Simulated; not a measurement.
TiH2BrCl2OF: molecular dynamics (part 1 of 4)

System: TiH2BrCl2OF.
Method: RKS PBE/def2-SVP.

It belongs to a series of runs on one base structure; here: dynamics from the highest image of the converged band.

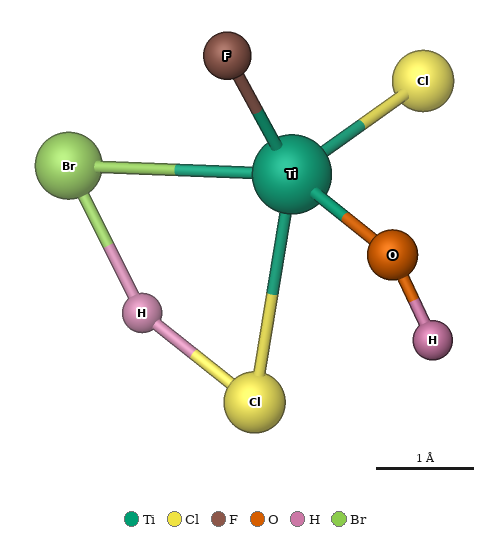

**Figure 1.** The starting structure (ball-and-stick view, seen at a tilt). Sticks mark near contacts.

The input:
```yaml
crystal:
  periodic: [false, false, false]
  atoms:
    - { symbol: Ti, position_ang: [0.124579, 0.279386, -0.062611] }
    - { symbol: Cl, position_ang: [-0.580678, 0.086163, 2.383438] }
    - { symbol: F, position_ang: [1.48239, 0.146864, -1.14106] }
    - { symbol: Cl, position_ang: [-1.390422, 1.5335, -1.018275] }
    - { symbol: O, position_ang: [-0.491932, -1.375046, -0.16384] }
    - { symbol: H, position_ang: [-1.11477, -1.842301, 0.425227] }
    - { symbol: Br, position_ang: [1.531875, 2.13721, 1.27741] }
    - { symbol: H, position_ang: [0.454758, 1.251825, 2.250912] }
basis:
  gaussian: { orbitals: def2-SVP }
hamiltonian:
  xc: pbe
md:
  timestep: 0.5
  n_steps: 200
  ensemble: nve
  temperature: 100.0
  initial_velocities: maxwell_boltzmann
  seed: 9793
```

Machine: 4 threads of Arm Neoverse V1, 24 GiB of memory available, shared host.

Command:
```bash
dft run input.yaml --threads 4 --pin off --max-ram 5120MiB --backend cpu --events-out ev --progress --plain --runs-dir out
```

The program's output:
```
Engine: dft, aarch64-unknown-linux-gnu
Functional definition: PBE
  parameter kappa = 0.804
  parameter beta = 0.06672455060314922
  exchange = pbe_x(kappa = kappa, mu = beta*pi^2/3)
  correlation = pbe_c(beta = beta)
1522 factors; their error is unknown
mean field evaluation 1: about -122947.9392 eV, gradient 6.9e1 eV
mean field evaluation 2: about -122555.1510 eV, gradient 4.5e2 eV
mean field evaluation 4: about -122946.7171 eV, gradient 7.4e1 eV
mean field evaluation 8: about -122956.4326 eV, gradient 4.5e-2 eV
mean field -122956.33391583 eV, -4518.5619286104 hartree, gradient 1.6e-5 eV, S^2 0.000000; 0 other end points of the search recorded, 0 dependent functions left out
the calculation of the forces begins
reference -122956.33401440 eV, -4518.5619322326 hartree; 55, 55 occupied and 82, 82 virtual orbitals, 1522 factors
md step     0: t =     0.00 fs  T =   100.0 K  F+E_penalty+E_count = -122956.33391583 eV  E_kin = 0.077556 eV  conserved = -122956.25635984 eV  (53 SCF iters)
these checks for a lower state are left out or cut short: starts, cluster_reference, orbital_swaps, neighbouring_geometries, increment
1522 factors; their error is unknown
mean field evaluation 16: about -122956.3335 eV, gradient 7.4e-2 eV
mean field -122956.33349869 eV, -4518.5619132807 hartree, gradient 1.6e-5 eV, S^2 0.000000; 0 other end points of the search recorded, 0 dependent functions left out
the calculation of the forces begins
reference -122956.33359726 eV, -4518.5619169030 hartree; 55, 55 occupied and 82, 82 virtual orbitals, 1522 factors
md step     1: t =     0.50 fs  T =    99.5 K  F+E_penalty+E_count = -122956.33349869 eV  E_kin = 0.077143 eV  conserved = -122956.25635572 eV  (34 SCF iters)
[... from here on the SCF iterations and repeated set-up lines of each step are left out, up to the last step ...]
md step     2: t =     1.00 fs  T =    98.1 K  F+E_penalty+E_count = -122956.33239157 eV  E_kin = 0.076049 eV  conserved = -122956.25634246 eV  (34 SCF iters)
md step     3: t =     1.50 fs  T =    96.0 K  F+E_penalty+E_count = -122956.33080812 eV  E_kin = 0.074482 eV  conserved = -122956.25632614 eV  (34 SCF iters)
md step     4: t =     2.00 fs  T =    93.7 K  F+E_penalty+E_count = -122956.32900933 eV  E_kin = 0.072695 eV  conserved = -122956.25631391 eV  (34 SCF iters)
md step     5: t =     2.50 fs  T =    91.4 K  F+E_penalty+E_count = -122956.32719449 eV  E_kin = 0.070884 eV  conserved = -122956.25631002 eV  (34 SCF iters)
md step     6: t =     3.00 fs  T =    89.1 K  F+E_penalty+E_count = -122956.32542847 eV  E_kin = 0.069113 eV  conserved = -122956.25631544 eV  (34 SCF iters)
md step     7: t =     3.50 fs  T =    86.8 K  F+E_penalty+E_count = -122956.32362924 eV  E_kin = 0.067303 eV  conserved = -122956.25632667 eV  (34 SCF iters)
md step     8: t =     4.00 fs  T =    84.2 K  F+E_penalty+E_count = -122956.32162337 eV  E_kin = 0.065286 eV  conserved = -122956.25633722 eV  (35 SCF iters)
md step     9: t =     4.50 fs  T =    81.1 K  F+E_penalty+E_count = -122956.31924723 eV  E_kin = 0.062907 eV  conserved = -122956.25634041 eV  (35 SCF iters)
md step    10: t =     5.00 fs  T =    77.5 K  F+E_penalty+E_count = -122956.31645148 eV  E_kin = 0.060119 eV  conserved = -122956.25633210 eV  (34 SCF iters)
md step    11: t =     5.50 fs  T =    73.6 K  F+E_penalty+E_count = -122956.31336161 eV  E_kin = 0.057047 eV  conserved = -122956.25631414 eV  (35 SCF iters)
md step    12: t =     6.00 fs  T =    69.6 K  F+E_penalty+E_count = -122956.31025482 eV  E_kin = 0.053962 eV  conserved = -122956.25629280 eV  (35 SCF iters)
md step    13: t =     6.50 fs  T =    66.0 K  F+E_penalty+E_count = -122956.30745995 eV  E_kin = 0.051183 eV  conserved = -122956.25627696 eV  (34 SCF iters)
md step    14: t =     7.00 fs  T =    63.1 K  F+E_penalty+E_count = -122956.30522161 eV  E_kin = 0.048949 eV  conserved = -122956.25627309 eV  (35 SCF iters)
md step    15: t =     7.50 fs  T =    61.0 K  F+E_penalty+E_count = -122956.30360142 eV  E_kin = 0.047320 eV  conserved = -122956.25628161 eV  (28 SCF iters)
md step    16: t =     8.00 fs  T =    59.5 K  F+E_penalty+E_count = -122956.30247073 eV  E_kin = 0.046174 eV  conserved = -122956.25629683 eV  (28 SCF iters)
md step    17: t =     8.50 fs  T =    58.4 K  F+E_penalty+E_count = -122956.30159746 eV  E_kin = 0.045287 eV  conserved = -122956.25631033 eV  (28 SCF iters)
md step    18: t =     9.00 fs  T =    57.3 K  F+E_penalty+E_count = -122956.30077653 eV  E_kin = 0.044461 eV  conserved = -122956.25631518 eV  (28 SCF iters)
md step    19: t =     9.50 fs  T =    56.2 K  F+E_penalty+E_count = -122956.29993451 eV  E_kin = 0.043624 eV  conserved = -122956.25631019 eV  (28 SCF iters)
md step    20: t =    10.00 fs  T =    55.3 K  F+E_penalty+E_count = -122956.29915475 eV  E_kin = 0.042857 eV  conserved = -122956.25629812 eV  (28 SCF iters)
md step    21: t =    10.50 fs  T =    54.6 K  F+E_penalty+E_count = -122956.29862521 eV  E_kin = 0.042339 eV  conserved = -122956.25628609 eV  (28 SCF iters)
md step    22: t =    11.00 fs  T =    54.5 K  F+E_penalty+E_count = -122956.29853333 eV  E_kin = 0.042253 eV  conserved = -122956.25628056 eV  (28 SCF iters)
md step    23: t =    11.50 fs  T =    55.0 K  F+E_penalty+E_count = -122956.29896420 eV  E_kin = 0.042679 eV  conserved = -122956.25628525 eV  (35 SCF iters)
md step    24: t =    12.00 fs  T =    56.1 K  F+E_penalty+E_count = -122956.29984291 eV  E_kin = 0.043543 eV  conserved = -122956.25629972 eV  (35 SCF iters)
md step    25: t =    12.50 fs  T =    57.5 K  F+E_penalty+E_count = -122956.30094400 eV  E_kin = 0.044625 eV  conserved = -122956.25631871 eV  (35 SCF iters)
md step    26: t =    13.00 fs  T =    58.8 K  F+E_penalty+E_count = -122956.30196876 eV  E_kin = 0.045634 eV  conserved = -122956.25633525 eV  (35 SCF iters)
md step    27: t =    13.50 fs  T =    59.7 K  F+E_penalty+E_count = -122956.30265707 eV  E_kin = 0.046314 eV  conserved = -122956.25634269 eV  (35 SCF iters)
md step    28: t =    14.00 fs  T =    60.0 K  F+E_penalty+E_count = -122956.30289059 eV  E_kin = 0.046552 eV  conserved = -122956.25633818 eV  (35 SCF iters)
md step    29: t =    14.50 fs  T =    59.8 K  F+E_penalty+E_count = -122956.30273649 eV  E_kin = 0.046412 eV  conserved = -122956.25632441 eV  (35 SCF iters)
md step    30: t =    15.00 fs  T =    59.4 K  F+E_penalty+E_count = -122956.30240443 eV  E_kin = 0.046096 eV  conserved = -122956.25630889 eV  (34 SCF iters)
md step    31: t =    15.50 fs  T =    59.1 K  F+E_penalty+E_count = -122956.30213052 eV  E_kin = 0.045830 eV  conserved = -122956.25630018 eV  (29 SCF iters)
md step    32: t =    16.00 fs  T =    59.0 K  F+E_penalty+E_count = -122956.30204592 eV  E_kin = 0.045743 eV  conserved = -122956.25630318 eV  (35 SCF iters)
md step    33: t =    16.50 fs  T =    59.0 K  F+E_penalty+E_count = -122956.30210185 eV  E_kin = 0.045786 eV  conserved = -122956.25631627 eV  (35 SCF iters)
md step    34: t =    17.00 fs  T =    59.0 K  F+E_penalty+E_count = -122956.30209419 eV  E_kin = 0.045762 eV  conserved = -122956.25633256 eV  (35 SCF iters)
md step    35: t =    17.50 fs  T =    58.6 K  F+E_penalty+E_count = -122956.30177179 eV  E_kin = 0.045429 eV  conserved = -122956.25634308 eV  (35 SCF iters)
md step    36: t =    18.00 fs  T =    57.5 K  F+E_penalty+E_count = -122956.30096942 eV  E_kin = 0.044627 eV  conserved = -122956.25634262 eV  (35 SCF iters)
md step    37: t =    18.50 fs  T =    55.9 K  F+E_penalty+E_count = -122956.29969157 eV  E_kin = 0.043360 eV  conserved = -122956.25633149 eV  (35 SCF iters)
md step    38: t =    19.00 fs  T =    53.9 K  F+E_penalty+E_count = -122956.29811130 eV  E_kin = 0.041797 eV  conserved = -122956.25631435 eV  (35 SCF iters)
md step    39: t =    19.50 fs  T =    51.8 K  F+E_penalty+E_count = -122956.29649377 eV  E_kin = 0.040195 eV  conserved = -122956.25629845 eV  (35 SCF iters)
md step    40: t =    20.00 fs  T =    50.0 K  F+E_penalty+E_count = -122956.29508315 eV  E_kin = 0.038793 eV  conserved = -122956.25629042 eV  (35 SCF iters)
md step    41: t =    20.50 fs  T =    48.6 K  F+E_penalty+E_count = -122956.29400404 eV  E_kin = 0.037711 eV  conserved = -122956.25629284 eV  (28 SCF iters)
md step    42: t =    21.00 fs  T =    47.6 K  F+E_penalty+E_count = -122956.29321886 eV  E_kin = 0.036915 eV  conserved = -122956.25630391 eV  (28 SCF iters)
md step    43: t =    21.50 fs  T =    46.7 K  F+E_penalty+E_count = -122956.29255522 eV  E_kin = 0.036237 eV  conserved = -122956.25631810 eV  (27 SCF iters)
md step    44: t =    22.00 fs  T =    45.7 K  F+E_penalty+E_count = -122956.29179333 eV  E_kin = 0.035465 eV  conserved = -122956.25632819 eV  (28 SCF iters)
md step    45: t =    22.50 fs  T =    44.4 K  F+E_penalty+E_count = -122956.29077813 eV  E_kin = 0.034450 eV  conserved = -122956.25632838 eV  (28 SCF iters)
md step    46: t =    23.00 fs  T =    42.8 K  F+E_penalty+E_count = -122956.28950756 eV  E_kin = 0.033190 eV  conserved = -122956.25631769 eV  (27 SCF iters)
md step    47: t =    23.50 fs  T =    41.1 K  F+E_penalty+E_count = -122956.28814941 eV  E_kin = 0.031849 eV  conserved = -122956.25630035 eV  (27 SCF iters)
md step    48: t =    24.00 fs  T =    39.6 K  F+E_penalty+E_count = -122956.28697307 eV  E_kin = 0.030688 eV  conserved = -122956.25628490 eV  (27 SCF iters)
md step    49: t =    24.50 fs  T =    38.6 K  F+E_penalty+E_count = -122956.28622055 eV  E_kin = 0.029942 eV  conserved = -122956.25627880 eV  (26 SCF iters)
md step    50: t =    25.00 fs  T =    38.3 K  F+E_penalty+E_count = -122956.28598665 eV  E_kin = 0.029701 eV  conserved = -122956.25628528 eV  (29 SCF iters)
md step    51: t =    25.50 fs  T =    38.5 K  F+E_penalty+E_count = -122956.28617139 eV  E_kin = 0.029871 eV  conserved = -122956.25630082 eV  (26 SCF iters)
md step    52: t =    26.00 fs  T =    39.0 K  F+E_penalty+E_count = -122956.28653451 eV  E_kin = 0.030217 eV  conserved = -122956.25631728 eV  (27 SCF iters)
md step    53: t =    26.50 fs  T =    39.3 K  F+E_penalty+E_count = -122956.28682001 eV  E_kin = 0.030493 eV  conserved = -122956.25632657 eV  (27 SCF iters)
md step    54: t =    27.00 fs  T =    39.4 K  F+E_penalty+E_count = -122956.28688118 eV  E_kin = 0.030557 eV  conserved = -122956.25632458 eV  (27 SCF iters)
md step    55: t =    27.50 fs  T =    39.2 K  F+E_penalty+E_count = -122956.28674396 eV  E_kin = 0.030431 eV  conserved = -122956.25631322 eV  (27 SCF iters)
md step    56: t =    28.00 fs  T =    39.0 K  F+E_penalty+E_count = -122956.28658196 eV  E_kin = 0.030284 eV  conserved = -122956.25629827 eV  (27 SCF iters)
md step    57: t =    28.50 fs  T =    39.1 K  F+E_penalty+E_count = -122956.28662594 eV  E_kin = 0.030339 eV  conserved = -122956.25628693 eV  (26 SCF iters)
md step    58: t =    29.00 fs  T =    39.7 K  F+E_penalty+E_count = -122956.28705174 eV  E_kin = 0.030767 eV  conserved = -122956.25628451 eV  (27 SCF iters)
md step    59: t =    29.50 fs  T =    40.8 K  F+E_penalty+E_count = -122956.28789670 eV  E_kin = 0.031604 eV  conserved = -122956.25629242 eV  (27 SCF iters)
md step    60: t =    30.00 fs  T =    42.2 K  F+E_penalty+E_count = -122956.28903739 eV  E_kin = 0.032730 eV  conserved = -122956.25630765 eV  (27 SCF iters)
md step    61: t =    30.50 fs  T =    43.7 K  F+E_penalty+E_count = -122956.29023717 eV  E_kin = 0.033913 eV  conserved = -122956.25632373 eV  (35 SCF iters)
md step    62: t =    31.00 fs  T =    45.0 K  F+E_penalty+E_count = -122956.29124618 eV  E_kin = 0.034912 eV  conserved = -122956.25633373 eV  (35 SCF iters)
md step    63: t =    31.50 fs  T =    45.9 K  F+E_penalty+E_count = -122956.29191176 eV  E_kin = 0.035579 eV  conserved = -122956.25633283 eV  (35 SCF iters)
md step    64: t =    32.00 fs  T =    46.3 K  F+E_penalty+E_count = -122956.29225095 eV  E_kin = 0.035930 eV  conserved = -122956.25632136 eV  (35 SCF iters)
md step    65: t =    32.50 fs  T =    46.6 K  F+E_penalty+E_count = -122956.29244391 eV  E_kin = 0.036139 eV  conserved = -122956.25630508 eV  (34 SCF iters)
md step    66: t =    33.00 fs  T =    47.0 K  F+E_penalty+E_count = -122956.29274421 eV  E_kin = 0.036451 eV  conserved = -122956.25629304 eV  (35 SCF iters)
md step    67: t =    33.50 fs  T =    47.8 K  F+E_penalty+E_count = -122956.29334417 eV  E_kin = 0.037053 eV  conserved = -122956.25629132 eV  (33 SCF iters)
md step    68: t =    34.00 fs  T =    49.0 K  F+E_penalty+E_count = -122956.29427144 eV  E_kin = 0.037970 eV  conserved = -122956.25630130 eV  (35 SCF iters)
md step    69: t =    34.50 fs  T =    50.4 K  F+E_penalty+E_count = -122956.29536976 eV  E_kin = 0.039052 eV  conserved = -122956.25631797 eV  (34 SCF iters)
md step    70: t =    35.00 fs  T =    51.6 K  F+E_penalty+E_count = -122956.29637891 eV  E_kin = 0.040046 eV  conserved = -122956.25633312 eV  (23 SCF iters)
md step    71: t =    35.50 fs  T =    52.5 K  F+E_penalty+E_count = -122956.29706534 eV  E_kin = 0.040727 eV  conserved = -122956.25633849 eV  (33 SCF iters)
md step    72: t =    36.00 fs  T =    52.9 K  F+E_penalty+E_count = -122956.29733846 eV  E_kin = 0.041006 eV  conserved = -122956.25633288 eV  (33 SCF iters)
md step    73: t =    36.50 fs  T =    52.8 K  F+E_penalty+E_count = -122956.29728501 eV  E_kin = 0.040966 eV  conserved = -122956.25631870 eV  (34 SCF iters)
md step    74: t =    37.00 fs  T =    52.6 K  F+E_penalty+E_count = -122956.29712471 eV  E_kin = 0.040822 eV  conserved = -122956.25630280 eV  (34 SCF iters)
md step    75: t =    37.50 fs  T =    52.6 K  F+E_penalty+E_count = -122956.29710616 eV  E_kin = 0.040814 eV  conserved = -122956.25629199 eV  (34 SCF iters)
md step    76: t =    38.00 fs  T =    53.0 K  F+E_penalty+E_count = -122956.29739841 eV  E_kin = 0.041107 eV  conserved = -122956.25629101 eV  (34 SCF iters)
md step    77: t =    38.50 fs  T =    53.8 K  F+E_penalty+E_count = -122956.29802023 eV  E_kin = 0.041720 eV  conserved = -122956.25629979 eV  (35 SCF iters)
md step    78: t =    39.00 fs  T =    54.8 K  F+E_penalty+E_count = -122956.29883784 eV  E_kin = 0.042524 eV  conserved = -122956.25631426 eV  (35 SCF iters)
md step    79: t =    39.50 fs  T =    55.8 K  F+E_penalty+E_count = -122956.29962896 eV  E_kin = 0.043301 eV  conserved = -122956.25632758 eV  (35 SCF iters)
md step    80: t =    40.00 fs  T =    56.5 K  F+E_penalty+E_count = -122956.30018963 eV  E_kin = 0.043857 eV  conserved = -122956.25633307 eV  (35 SCF iters)
md step    81: t =    40.50 fs  T =    56.9 K  F+E_penalty+E_count = -122956.30043785 eV  E_kin = 0.044111 eV  conserved = -122956.25632712 eV  (34 SCF iters)
md step    82: t =    41.00 fs  T =    56.9 K  F+E_penalty+E_count = -122956.30046587 eV  E_kin = 0.044154 eV  conserved = -122956.25631225 eV  (35 SCF iters)
md step    83: t =    41.50 fs  T =    57.0 K  F+E_penalty+E_count = -122956.30050524 eV  E_kin = 0.044210 eV  conserved = -122956.25629530 eV  (35 SCF iters)
md step    84: t =    42.00 fs  T =    57.4 K  F+E_penalty+E_count = -122956.30081800 eV  E_kin = 0.044533 eV  conserved = -122956.25628504 eV  (29 SCF iters)
md step    85: t =    42.50 fs  T =    58.4 K  F+E_penalty+E_count = -122956.30156225 eV  E_kin = 0.045275 eV  conserved = -122956.25628707 eV  (27 SCF iters)
md step    86: t =    43.00 fs  T =    59.8 K  F+E_penalty+E_count = -122956.30270663 eV  E_kin = 0.046406 eV  conserved = -122956.25630062 eV  (28 SCF iters)
md step    87: t =    43.50 fs  T =    61.5 K  F+E_penalty+E_count = -122956.30404185 eV  E_kin = 0.047723 eV  conserved = -122956.25631882 eV  (28 SCF iters)
md step    88: t =    44.00 fs  T =    63.1 K  F+E_penalty+E_count = -122956.30528373 eV  E_kin = 0.048950 eV  conserved = -122956.25633332 eV  (35 SCF iters)
md step    89: t =    44.50 fs  T =    64.3 K  F+E_penalty+E_count = -122956.30620642 eV  E_kin = 0.049869 eV  conserved = -122956.25633749 eV  (34 SCF iters)
md step    90: t =    45.00 fs  T =    65.0 K  F+E_penalty+E_count = -122956.30674026 eV  E_kin = 0.050409 eV  conserved = -122956.25633113 eV  (34 SCF iters)
md step    91: t =    45.50 fs  T =    65.3 K  F+E_penalty+E_count = -122956.30698293 eV  E_kin = 0.050665 eV  conserved = -122956.25631798 eV  (35 SCF iters)
md step    92: t =    46.00 fs  T =    65.5 K  F+E_penalty+E_count = -122956.30713505 eV  E_kin = 0.050829 eV  conserved = -122956.25630556 eV  (35 SCF iters)
md step    93: t =    46.50 fs  T =    65.9 K  F+E_penalty+E_count = -122956.30738977 eV  E_kin = 0.051090 eV  conserved = -122956.25630016 eV  (35 SCF iters)
md step    94: t =    47.00 fs  T =    66.4 K  F+E_penalty+E_count = -122956.30783324 eV  E_kin = 0.051529 eV  conserved = -122956.25630464 eV  (35 SCF iters)
md step    95: t =    47.50 fs  T =    67.1 K  F+E_penalty+E_count = -122956.30839573 eV  E_kin = 0.052078 eV  conserved = -122956.25631782 eV  (34 SCF iters)
md step    96: t =    48.00 fs  T =    67.7 K  F+E_penalty+E_count = -122956.30887109 eV  E_kin = 0.052537 eV  conserved = -122956.25633406 eV  (34 SCF iters)
md step    97: t =    48.50 fs  T =    67.9 K  F+E_penalty+E_count = -122956.30900137 eV  E_kin = 0.052655 eV  conserved = -122956.25634681 eV  (34 SCF iters)
md step    98: t =    49.00 fs  T =    67.4 K  F+E_penalty+E_count = -122956.30858814 eV  E_kin = 0.052239 eV  conserved = -122956.25634947 eV  (34 SCF iters)
md step    99: t =    49.50 fs  T =    66.1 K  F+E_penalty+E_count = -122956.30758948 eV  E_kin = 0.051249 eV  conserved = -122956.25634017 eV  (34 SCF iters)
md step   100: t =    50.00 fs  T =    64.2 K  F+E_penalty+E_count = -122956.30614927 eV  E_kin = 0.049827 eV  conserved = -122956.25632254 eV  (35 SCF iters)
md step   101: t =    50.50 fs  T =    62.2 K  F+E_penalty+E_count = -122956.30453999 eV  E_kin = 0.048236 eV  conserved = -122956.25630448 eV  (35 SCF iters)
md step   102: t =    51.00 fs  T =    60.3 K  F+E_penalty+E_count = -122956.30304040 eV  E_kin = 0.046746 eV  conserved = -122956.25629455 eV  (28 SCF iters)
md step   103: t =    51.50 fs  T =    58.7 K  F+E_penalty+E_count = -122956.30180794 eV  E_kin = 0.045512 eV  conserved = -122956.25629623 eV  (35 SCF iters)
md step   104: t =    52.00 fs  T =    57.4 K  F+E_penalty+E_count = -122956.30081963 eV  E_kin = 0.044513 eV  conserved = -122956.25630713 eV  (35 SCF iters)
md step   105: t =    52.50 fs  T =    56.2 K  F+E_penalty+E_count = -122956.29991060 eV  E_kin = 0.043591 eV  conserved = -122956.25631980 eV  (35 SCF iters)
md step   106: t =    53.00 fs  T =    54.9 K  F+E_penalty+E_count = -122956.29888926 eV  E_kin = 0.042563 eV  conserved = -122956.25632603 eV  (35 SCF iters)
md step   107: t =    53.50 fs  T =    53.3 K  F+E_penalty+E_count = -122956.29766294 eV  E_kin = 0.041342 eV  conserved = -122956.25632138 eV  (35 SCF iters)
```

Time and hardware: the PBE/def2-SVP dynamics run behind this (8 atoms in its input) took 7.5 min of wall time on 4 threads of Arm Neoverse V1. The machine was shared, and the program was a development build.
